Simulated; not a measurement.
**W3C2: a trial structure relaxed**

Where does W3C2 go from the start given, tetradymite type (R-3m, No. 166)?

Method: DFT PBE, scalar-relativistic, plane waves, PAW.

**1. The system as given**

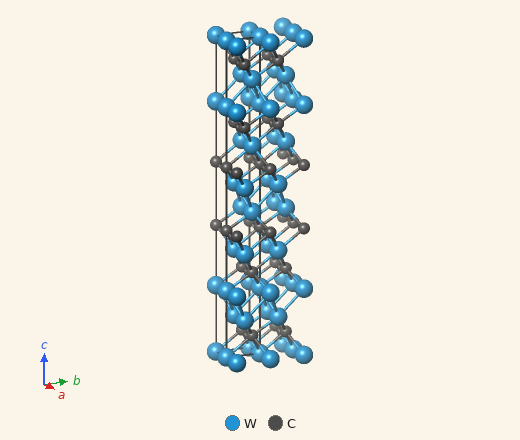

Start, viewed slightly off an axis; tungsten blue, carbon dark grey. 2×2×1 cells are drawn. Atoms on the faces are drawn again on the opposite ones. The cell drawn here is the conventional one.

As a file:

```
W C
1.0
     1.58615    0.91577    7.35262
    -1.58615    0.91577    7.35262
     0.00000   -1.83153    7.35262
W C
3 2
Direct
  0.00000 0.00000 0.00000
  0.20950 0.20950 0.20950
  0.79050 0.79050 0.79050
  0.40000 0.40000 0.40000
  0.60000 0.60000 0.60000
```

**2. Probe: one point at the start**

input.yaml

```yaml
crystal:
  lattice:
    - [1.5861532168, 0.9157659867, 7.3526247448]
    - [-1.5861532168, 0.9157659867, 7.3526247448]
    - [0.0, -1.8315319733, 7.3526247448]
  atoms:
    - { symbol: W, position: [0.0, 0.0, 0.0] }
    - { symbol: W, position: [0.2095, 0.2095, 0.2095] }
    - { symbol: W, position: [0.7905, 0.7905, 0.7905] }
    - { symbol: C, position: [0.4, 0.4, 0.4] }
    - { symbol: C, position: [0.6, 0.6, 0.6] }
basis:
  ecutwfc: 420
kpoints:
  mp_grid: { grid: [6, 6, 6] }
hamiltonian:
  xc: pbe
scf:
  occupations: { method: gaussian, width: 0.1 }
  lower_state_search: "off"
output:
  forces: true
  stress: true
  eigenvalues: true
```

Command:

```bash
> dft run input.yaml --threads 1 --pin off --max-ram 2560MiB --backend cpu --events-out ev --progress --plain --runs-dir out
```

What it wrote, shortened:

```text
Warning: RAYON_NUM_THREADS=1 ignored (pool sized by the plan → 1); use --threads N
[...]
Pseudopotentials: kind: paw
Pseudopotential: W, paw, valence charge 14, recommended cutoff 420 eV (normal), W.paw
Pseudopotential: C, paw, valence charge 4, recommended cutoff 420 eV (normal), C.paw
Functional definition: PBE
[...]
Crystal: 5 atoms, lattice volume = 64.080 Å³
Basis set: ecut = 420 eV, 1255 PW (Γ), FFT grids on a1−a3, a2−a3, a3, exchange–correlation on 48×48×108 points (8 copies of the dense FFT grid, shifted against one another)
Bands: 30, of which v1, the nominal top of the filled ones, is band 25 counted from 1 (24 counted from 0)
Symmetry: 12 space group operations
[...]
SCF converged after 6 iterations
Free energy (F): -31653.853202 eV
[...]
E sigma→0 (E₀):  -31653.844748 eV
Entropy (-TS):   -0.016909 eV (-3.382 meV/atom)
Fermi energy:    19.664921 eV
[...]
--- Forces (eV/Å), atoms counted from 1 ---
  atom   1  W     -0.00000000     0.00000000     0.00000000
  atom   2  W     -0.00000000     0.00000000     5.05850680
  atom   3  W      0.00000000    -0.00000000    -5.05850680
  atom   4  C      0.00000000    -0.00000000    -0.97089743
  atom   5  C     -0.00000000     0.00000000     0.97089743
[...]
--- Stress (GPa, compression-positive) ---
      -24.134042       0.000000      -0.000000
        0.000000     -24.134042       0.000000
       -0.000000       0.000000     -11.298717
  P = ⅓ Tr σ = -19.8556 GPa (-198.556 kbar)
--- Band table (eV; the first three rows and the last of 32) ---
[...]
```

Run time: 6 s. Hardware: 1 thread of an x86-64 CPU, shared host; peak memory 0.37 GiB.

The probe gives pressure -19.9 GPa, largest force 5.06 eV/Å, gap on this mesh none (metal). Stress or forces are large, so a loose relaxation on a coarse mesh comes first.

(Continued in part 2 of 4.)
